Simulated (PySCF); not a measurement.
# Excited-state calculation of C₅H₇PSe

The run: excited-state calculation of C₅H₇PSe, SMILES C=CCP1(=[Se])C=C1. Method and program: TDDFT wB97X/STO-3G, vertical, IEF-PCM chloroform (non-equilibrium linear response), core orbitals frozen in the response (PySCF 2.14.0).

The geometry comes from this level: GFN2-xTB. It belongs to a series of runs on one base structure; here: solvent chloroform; wB97X/STO-3G; 6 states; level_shift 0.1; guess atom.

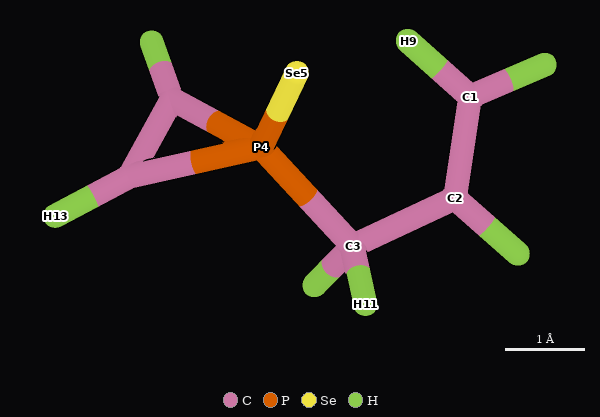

*The structure as given in the input (stick view, seen at a tilt; atoms are numbered from 1 in the order of the input).*

## Key numbers

- outcome: converged
- total energy: −2904.642884 hartree
- HOMO: −4.88 eV
- LUMO: 4.91 eV
- dipole moment: 6.40 D
- mean polarisability: 54.80 a.u.
- lowest excitation: 4.96 eV
- hardware: 1 CPU thread, shared host
- wall time: 7.5 s
- peak memory: 0.57 GiB

## Remarks

Settings noted for this run: solvent chloroform; wB97X/STO-3G; 6 states; level_shift 0.1; guess atom. Spin–orbit coupling is left out, which matters for the heavy atoms.

## Input
```
{"job": {"kind": "uv", "xc": "wB97X", "basis": "STO-3G", "solvent": "chloroform", "nstates": 6, "ntriplets": 0, "tda": false, "scf": {"level_shift": 0.1, "guess": "atom"}}, "charge": 0, "multiplicity": 1}
C      2.021603     0.322417    -0.255135
C      1.685502    -0.452825     0.755936
C      0.281656    -0.655049     1.228213
P     -0.867279     0.630527     0.558239
Se    -0.652251     2.624306     1.149674
C     -2.453016    -0.146563     0.148153
C     -1.705261     0.049690    -0.936249
H      3.041919     0.441954    -0.575035
H      1.275458     0.885103    -0.800598
H      2.436498    -1.004717     1.307539
H      0.234233    -0.569692     2.320035
H     -0.095849    -1.642149     0.944895
H     -3.441763    -0.461072     0.415843
H     -1.762128    -0.022405    -2.003652
```

The first line tells a small driver script what to run in PySCF; the rest is the geometry in Å.

Launched with:
```bash
OMP_NUM_THREADS=1 python <driver script> task.json out
```

## What the program printed
```
final grid: 118648 points
cycle   1  E = -2904.5127089262  dE = -2.516e-01  |g| = 4.963e-01  |ddm| = 5.542e+00
cycle   2  E = -2904.6310904727  dE = -1.184e-01  |g| = 1.778e-01  |ddm| = 1.455e+00
cycle   3  E = -2904.6421951977  dE = -1.110e-02  |g| = 3.232e-02  |ddm| = 2.785e-01
cycle   4  E = -2904.6427558012  dE = -5.606e-04  |g| = 1.470e-02  |ddm| = 8.400e-02
cycle   5  E = -2904.6428656100  dE = -1.098e-04  |g| = 4.217e-03  |ddm| = 3.324e-02
cycle   6  E = -2904.6428801064  dE = -1.450e-05  |g| = 1.721e-03  |ddm| = 1.285e-02
cycle   7  E = -2904.6428837353  dE = -3.629e-06  |g| = 6.159e-04  |ddm| = 8.160e-03
cycle   8  E = -2904.6428841664  dE = -4.311e-07  |g| = 2.894e-04  |ddm| = 2.924e-03
cycle   9  E = -2904.6428842318  dE = -6.543e-08  |g| = 7.193e-05  |ddm| = 1.014e-03
cycle  10  E = -2904.6428842398  dE = -7.986e-09  |g| = 3.084e-05  |ddm| = 3.841e-04
cycle  11  E = -2904.6428842412  dE = -1.397e-09  |g| = 1.299e-05  |ddm| = 1.664e-04
cycle  12  E = -2904.6428842415  dE = -2.733e-10  |g| = 3.291e-06  |ddm| = 8.055e-05
level shift removed, Fock matrix diagonalised once more
converged SCF energy = -2904.6428842415

Static polarisability (au): isotropic 54.802, principal 44.918 46.572 72.917

Singlet excitations
state   eV       nm        f      main configurations
  1   4.9619    249.9   0.00538   H->L+1 0.55, H->L+3 0.38
  2   5.1337    241.5   0.00233   H-1->L+1 0.58, H-1->L+3 0.25
  3   5.3067    233.6   0.01076   H->L 0.89
  4   5.6728    218.6   0.00029   H-1->L 0.65, H-1->L+3 0.22, H-1->L+2 0.12
  5   6.0668    204.4   0.00124   H-1->L+2 0.41, H-1->L 0.28, H-1->L+3 0.22
  6   6.2882    197.2   0.14390   H->L+2 0.55, H->L+3 0.27
```

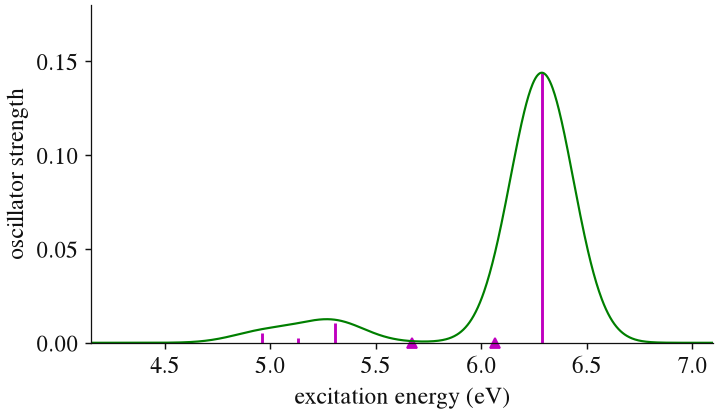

*Computed excitations as sticks (degenerate states added up, dark ones marked on the axis), with a Gaussian envelope of 0.35 eV full width at half maximum, scaled to the tallest.*

Of the 6 states the lowest lies at 4.96 eV (f = 0.005); the strongest line is at 6.29 eV, or 197 nm (f = 0.144).

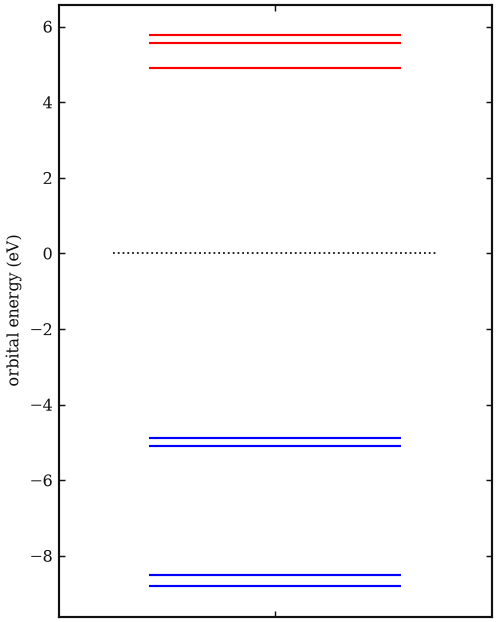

*Orbital energies near the frontier; the dotted line parts filled from empty levels, and levels within 0.02 eV of each other stand side by side.*

Highest filled −4.88 eV, lowest empty 4.91 eV, 9.79 eV apart.

Hardware used: one thread of Intel Xeon Platinum 8488C. The machine was shared with other jobs.
